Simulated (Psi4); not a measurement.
**CH5AlO2 (SMILES C[Al](O)O) at wB97X/def2-SVP**

What is the vertical singlet–triplet gap of CH5AlO2 at wB97X/def2-SVP? The job is set up through a Python script.

The results are computed with Psi4 1.11.

## (1) Starting point

CH5AlO2: 9 atoms, total charge 0, spin state singlet. SMILES: `C[Al](O)O`. The shape is that of a PBE0-D4/def2-TZVP optimisation. This is one conformer, not always the lowest.

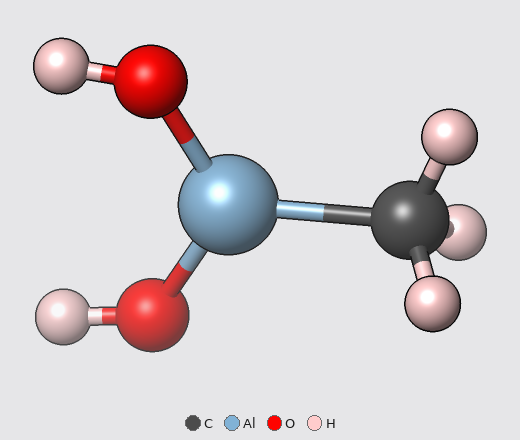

Viewed from a chosen angle; carbon dark grey, aluminium light blue, oxygen red, hydrogen pink.

## (2) The energy at wB97X/def2-SVP

run.py

```python
import psi4

psi4.set_memory(2200000000)
psi4.set_num_threads(1)
psi4.set_output_file('run.log', False)

m = psi4.geometry("""
0 1
C
Al 1 1.9334
O 2 1.697645 1 118.62451
O 2 1.69786 3 122.31375 1 -179.86856
H 1 1.093231 2 111.09246 3 50.69884
H 1 1.091765 5 108.41267 2 -123.03645
H 1 1.093932 6 107.91429 5 115.273
H 3 0.954455 2 125.58357 4 -0.37238
H 4 0.954573 2 125.38682 3 0.31744
symmetry c1
no_reorient
no_com
""")

options = {'basis': 'def2-SVP', 'reference': 'rks', 'puream': True, 'e_convergence': 1e-09, 'd_convergence': 1e-08, 'scf_type': 'pk', 'dft_radial_points': 99, 'dft_spherical_points': 590}
psi4.set_options(options)

result, w = psi4.energy("WB97X", return_wfn=True)
psi4.oeprop(w, "MAYER_INDICES", "MULLIKEN_CHARGES", "WIBERG_LOWDIN_INDICES", title="WB97X")
print(f'WB97X energy: {result:.10f} Eh')
```

On the command line:

```sh
$ python run.py
```

run.log:

```text
INFO     [psi4.driver.driver:534] Return energy(): -433.83195775539775

    h
    h
    h

    -----------------------------------------------------------------------

    Memory:     2.0 GiB
    Threads:    1
                ecpint, einsums, f̶o̶r̶t̶e̶, gauxc, gcp, g̶d̶m̶a̶, geometric, g̶p̶u̶_̶d̶f̶c̶c̶,
                i̶n̶t̶e̶g̶r̶a̶t̶o̶r̶x̶x̶, i̶p̶i̶, libefp, m̶d̶i̶, m̶p̶2̶d̶, m̶r̶c̶c̶, ooo,
                o̶p̶e̶n̶f̶e̶r̶m̶i̶o̶n̶p̶s̶i̶4̶, pcmsolver, p̶s̶i̶4̶f̶o̶c̶k̶c̶i̶, p̶s̶i̶x̶a̶s̶,
                p̶y̶e̶i̶n̶s̶u̶m̶s̶, r̶e̶s̶p̶, s̶i̶m̶i̶n̶t̶, s̶n̶s̶m̶p̶2̶,
                v̶2̶r̶d̶m̶_̶c̶a̶s̶s̶c̶f̶

   => Loading Basis Set <=

    Name: DEF2-SVP
    Role: ORBITAL
    Keyword: BASIS

         ---------------------------------------------------------
                                   SCF
                              RKS Reference
                        1 Threads,   2098 MiB Core
         ---------------------------------------------------------

  ==> Geometry <==

    Molecular point group: c1
    Full point group: C1

    Geometry (in Angstrom), charge = 0, multiplicity = 1:

       Center              X                  Y                   Z               Mass
    ------------   -----------------  -----------------  -----------------  -----------------
         C           -0.001091696343     0.001862656748    -1.927098382823    12.000000000000
         AL          -0.001091696343     0.001862656748     0.006301617177    26.981538530000
         O           -0.001091696343    -1.488292980122     0.819587989822    15.994914619570
         O            0.002200090982     1.485954815205     0.831036852839    15.994914619570
         H           -0.790384416476    -0.644192634764    -2.320523828892     1.007825032230
         H           -0.144894714617     1.006367165630    -2.329891380275     1.007825032230
         H            0.945642078658    -0.384281890122    -2.316038955172     1.007825032230
         H            0.005733829765    -1.603949220626     1.766985157461     1.007825032230
         H            0.008537781884     1.591119486197     1.779778038821     1.007825032230

  Running in c1 symmetry.

  Rotational constants: A =      0.21332  B =      0.18616  C =      0.10126 [cm^-1]
  Rotational constants: A =   6395.07791  B =   5580.83757  C =   3035.70833 [MHz]
  Nuclear repulsion =  158.332905006524697

  Charge       = 0
  Multiplicity = 1
  Electrons    = 40
  Nalpha       = 20
  Nbeta        = 20

  ==> Algorithm <==

  SCF Algorithm Type is PK.
  DIIS enabled.
  MOM disabled.
  Fractional occupation disabled.
  Guess Type is SAD.
  Energy threshold   = 1.00e-09
  Density threshold  = 1.00e-08
  Integral threshold = 1.00e-12

  ==> Primary Basis <==

  Basis Set: DEF2-SVP
    Blend: DEF2-SVP
    Number of shells: 41
    Number of basis functions: 85
    Number of Cartesian functions: 89
    Spherical Harmonics?: true
    Max angular momentum: 2

  ==> DFT Potential <==

   => LibXC <=

    Version 7.1.2

   => Composite Functional: WB97X <=

    wB97X Hyb-GGA Exchange-Correlation Functional

    Deriv               =              1
    GGA                 =           TRUE
    Meta                =          FALSE

    Exchange Hybrid     =           TRUE
    MP2 Hybrid          =          FALSE

   => Exchange-Correlation Functionals <=

    1.0000   wB97X range-separated functional

   => Exact (HF) Exchange <=

    0.8423            HF,LR [omega = 0.3000]
    0.1577               HF

   => LibXC Density Thresholds  <==

    XC_HYB_GGA_XC_WB97X:  1.00E-14

   => Molecular Quadrature <=

    Radial Scheme          =       TREUTLER
    Pruning Scheme         =           NONE
    Nuclear Scheme         =       TREUTLER

    Blocking Scheme        =         OCTREE
    BS radius alpha        =              1
    Pruning alpha          =              1
    Radial Points          =             99
    Spherical Points       =            590
    Total Points           =         500650
    Total Blocks           =           3546
    Max Points             =            256
    Max Functions          =             84
    Weights Tolerance      =       1.00E-15

  ==> Integral Setup <==

  Using in-core PK algorithm.
   Calculation information:
      Number of atoms:                   9
      Number of AO shells:              41
      Number of primitives:             79
      Number of atomic orbitals:        89
      Number of basis functions:        85

      Integral cutoff                 1.00e-12
      Number of threads:                 1

  Performing in-core PK
  Using 20044020 doubles for integral storage.
  We computed 333479 shell quartets total.
  Whereas there are 371091 unique shell quartets.

  Computing range-separated integrals for PK
  We computed 333479 wK shell quartets total.
  Whereas there are 371091 wK unique shell quartets.

  ==> DiskJK: Disk-Based J/K Matrices <==

    J tasked:                  Yes
    K tasked:                  Yes
    wK tasked:                 Yes
    Omega:               3.000E-01
    Memory [MiB]:              688
    Schwarz Cutoff:          1E-12

  Cached 100.0% of DFT collocation blocks in 0.865 [GiB].

  Minimum eigenvalue in the overlap matrix is 1.3560600838E-02.
  Reciprocal condition number of the overlap matrix is 2.5689574413E-03.
    Using symmetric orthogonalization.

  ==> Pre-Iterations <==

  SCF Guess: Superposition of Atomic Densities via on-the-fly atomic UHF (no occupation information).

   -------------------------
    Irrep   Nso     Nmo
   -------------------------
     A         85      85
   -------------------------
    Total      85      85
   -------------------------

  ==> Iterations <==

                        Total Energy        Delta E     RMS |[F,P]|

   @RKS iter SAD:  -432.62511591918457   -4.32625e+02   0.00000e+00
   @RKS iter   1:  -433.43243867311674   -8.07323e-01   1.15582e-02 DIIS/ADIIS
   @RKS iter   2:  -433.46787314014381   -3.54345e-02   1.15775e-02 DIIS/ADIIS
   @RKS iter   3:  -433.82878150207614   -3.60908e-01   9.38790e-04 DIIS/ADIIS
   @RKS iter   4:  -433.83164168738693   -2.86019e-03   2.62722e-04 DIIS/ADIIS
   @RKS iter   5:  -433.83194473049667   -3.03043e-04   4.62825e-05 DIIS
   @RKS iter   6:  -433.83195699773398   -1.22672e-05   9.40569e-06 DIIS
   @RKS iter   7:  -433.83195770889137   -7.11157e-07   2.25218e-06 DIIS
   @RKS iter   8:  -433.83195774622362   -3.73323e-08   1.68833e-06 DIIS
   @RKS iter   9:  -433.83195775507829   -8.85467e-09   1.75922e-07 DIIS
   @RKS iter  10:  -433.83195775538400   -3.05704e-10   3.47761e-08 DIIS
   @RKS iter  11:  -433.83195775539775   -1.37561e-11   6.08898e-09 DIIS
  Energy and wave function converged.

  ==> Post-Iterations <==

   Electrons on quadrature grid:
      Ntotal   =   39.9999998838 ; deviation = -1.162e-07

    Orbital Energies [Eh]
    ---------------------

    Doubly Occupied:

       1A    -56.028004     2A    -19.173894     3A    -19.173561
       4A    -10.237492     5A     -4.225598     6A     -2.782470
       7A     -2.777432     8A     -2.774468     9A     -1.075387
      10A     -1.065234    11A     -0.791569    12A     -0.611534
      13A     -0.589968    14A     -0.492638    15A     -0.489926
      16A     -0.461980    17A     -0.429966    18A     -0.411624
      19A     -0.407986    20A     -0.402183

    Virtual:

      21A      0.081547    22A      0.104925    23A      0.166160
      24A      0.173635    25A      0.219722    26A      0.233951
      27A      0.241756    28A      0.252340    29A      0.286304
      30A      0.313114    31A      0.432298    32A      0.490502
      33A      0.506360    34A      0.512290    35A      0.590272
      36A      0.626079    37A      0.670662    38A      0.716374
      39A      0.765901    40A      0.777277    41A      0.783049
      42A      0.806898    43A      0.809751    44A      0.820875
      45A      0.934158    46A      0.960525    47A      1.014820
      48A      1.092636    49A      1.135050    50A      1.162238
      51A      1.175310    52A      1.248301    53A      1.304878
      54A      1.321084    55A      1.362329    56A      1.490978
      57A      1.504598    58A      1.588741    59A      1.625709
      60A      1.665429    61A      1.855377    62A      1.882134
      63A      1.887716    64A      1.896846    65A      1.982412
      66A      2.074798    67A      2.103800    68A      2.370252
      69A      2.375529    70A      2.385173    71A      2.550300
      72A      2.566491    73A      2.813269    74A      2.817212
      75A      2.824956    76A      2.918991    77A      2.990002
      78A      3.051379    79A      3.053257    80A      3.087324
      81A      3.105770    82A      3.247502    83A      3.301461
      84A      3.815108    85A      3.840101

    Final Occupation by Irrep:
              A
    DOCC [    20 ]
    NA   [    20 ]
    NB   [    20 ]

  @RKS Final Energy:  -433.83195775539775

   => Energetics <=

    Nuclear Repulsion Energy =            158.3329050065246975
    One-Electron Energy =                -914.5345192122426852
    Two-Electron Energy =                 353.6440856609391403
    DFT Exchange-Correlation Energy =     -31.2744292106189299
    Empirical Dispersion Energy =           0.0000000000000000
    VV10 Nonlocal Energy =                  0.0000000000000000
    Total Energy =                       -433.8319577553977524

Computation Completed

Properties will be evaluated at   0.000000,   0.000000,   0.000000 [a0]

Properties computed using the SCF density matrix

 Multipole Moments:

 ------------------------------------------------------------------------------------
     Multipole            Electronic (a.u.)      Nuclear  (a.u.)        Total (a.u.)
 ------------------------------------------------------------------------------------

 L = 1.  Multiply by 2.5417464519 to convert [e a0] to [Debye]
 Dipole X            :         -0.0131832            0.0241119            0.0109287
 Dipole Y            :          0.0240789           -0.0344912           -0.0104122
 Dipole Z            :          3.9993907           -3.2037689            0.7956218
 Magnitude           :                                                    0.7957649

 ------------------------------------------------------------------------------------

	total time  =         12 seconds =       0.20 minutes

Properties will be evaluated at   0.000000,   0.000000,   0.000000 [a0]

Properties computed using the WB97X density matrix

  Mulliken Charges: (a.u.)
   Center  Symbol    Alpha    Beta     Spin     Total
       1     C     3.19770  3.19770  0.00000 -0.39541
       2    AL     6.09285  6.09285  0.00000  0.81429
       3     O     4.24003  4.24003  0.00000 -0.48007
       4     O     4.23923  4.23923  0.00000 -0.47846
       5     H     0.47093  0.47093  0.00000  0.05815
       6     H     0.46927  0.46927  0.00000  0.06146
       7     H     0.47183  0.47183  0.00000  0.05633
       8     H     0.40910  0.40910  0.00000  0.18180
       9     H     0.40905  0.40905  0.00000  0.18190

   Total alpha = 20.00000, Total beta = 20.00000, Total charge = -0.00000

  Mayer Bond Indices:

  Irrep: 1 Size: 9 x 9

                 1                   2                   3                   4                   5

    1     0.00000000000000     0.95158236422513    -0.00158051011783    -0.00165189271845     0.96853062620975
    2     0.95158236422513     0.00000000000000     1.12947488132635     1.12932865774181     0.01502662550721
    3    -0.00158051011783     1.12947488132635     0.00000000000000     0.01287219288946    -0.00109044202728
    4    -0.00165189271845     1.12932865774181     0.01287219288946     0.00000000000000     0.00072301243679
    5     0.96853062620975     0.01502662550721    -0.00109044202728     0.00072301243679     0.00000000000000
    6     0.96814648765370     0.01216038876194     0.00091325279077    -0.00122616912157     0.00070751202560
    7     0.96873899559643     0.01614567740291    -0.00075579359975     0.00041691440964     0.00156430244351
    8     0.00544070282080     0.03312462713578     0.96670226165724    -0.00520443473793    -0.00010700688617
    9     0.00521996059115     0.03299869426839    -0.00550951255240     0.96683331454382     0.00019814839449

                 6                   7                   8                   9

    1     0.96814648765370     0.96873899559643     0.00544070282080     0.00521996059115
    2     0.01216038876194     0.01614567740291     0.03312462713578     0.03299869426839
    3     0.00091325279077    -0.00075579359975     0.96670226165724    -0.00550951255240
    4    -0.00122616912157     0.00041691440964    -0.00520443473793     0.96683331454382
    5     0.00070751202560     0.00156430244351    -0.00010700688617     0.00019814839449
    6     0.00000000000000     0.00094604023302     0.00026508466356    -0.00000908326466
    7     0.00094604023302     0.00000000000000    -0.00008368732073     0.00013268998374
    8     0.00026508466356    -0.00008368732073     0.00000000000000    -0.00067434181914
    9    -0.00000908326466     0.00013268998374    -0.00067434181914     0.00000000000000

  Atomic Valences:

 #  #
 Irrep: 1
      1:    3.864426734260689
      2:    3.319841916369516
      3:    2.101026330366566
      4:    2.102091595443564
      5:    0.985552778103890
      6:    0.981903513742363
      7:    0.987105139148768
      8:    0.999463205513398
      9:    0.999189870145389

  Wiberg Bond Indices using Orthogonal Lowdin Orbitals:

  Irrep: 1 Size: 9 x 9

                 1                   2                   3                   4                   5

    1     0.00000000000000     0.97978151342807     0.01716599302552     0.01718888499106     0.96754406449940
    2     0.97978151342807     0.00000000000000     1.33033546429750     1.33087420205463     0.05830151473140
    3     0.01716599302552     1.33033546429750     0.00000000000000     0.02851840620207     0.00197107692698
    4     0.01718888499106     1.33087420205463     0.02851840620207     0.00000000000000     0.00236101636286
    5     0.96754406449940     0.05830151473140     0.00197107692698     0.00236101636286     0.00000000000000
    6     0.97037341548175     0.05594121812792     0.00202991845373     0.00179422404017     0.03286809197815
    7     0.96629684489704     0.05935131369599     0.00217390802590     0.00245018503436     0.03394671397479
    8     0.00446089147114     0.06577335377636     1.14995258891699     0.00300657887907     0.00017779967243
    9     0.00440089932040     0.06593180951021     0.00301260312416     1.14967750527921     0.00024543399872

                 6                   7                   8                   9

    1     0.97037341548175     0.96629684489704     0.00446089147114     0.00440089932040
    2     0.05594121812792     0.05935131369599     0.06577335377636     0.06593180951021
    3     0.00202991845373     0.00217390802590     1.14995258891699     0.00301260312416
    4     0.00179422404017     0.00245018503436     0.00300657887907     1.14967750527921
    5     0.03286809197815     0.03394671397479     0.00017779967243     0.00024543399872
    6     0.00000000000000     0.03317791233811     0.00027602313762     0.00019901568490
    7     0.03317791233811     0.00000000000000     0.00018046127691     0.00022591949649
    8     0.00027602313762     0.00018046127691     0.00000000000000     0.00015061338422
    9     0.00019901568490     0.00022591949649     0.00015061338422     0.00000000000000

  Atomic Valences:

 #  #
 Irrep: 1
      1:    3.927212507114391
      2:    3.946290389622085
      3:    2.535159958972852
      4:    2.535871002843447
      5:    1.097415712144737
      6:    1.096659819242344
      7:    1.097803258739597
      8:    1.223978310514741
      9:    1.223843799798318
```

Standard output:

```text
WB97X energy: -433.8319577554 Eh
```

It took 13 s on 1 thread of Intel Xeon 6975P-C (Granite Rapids), shared host; peak memory 1.3 GiB.

(Part 1 of 2 ends here.)
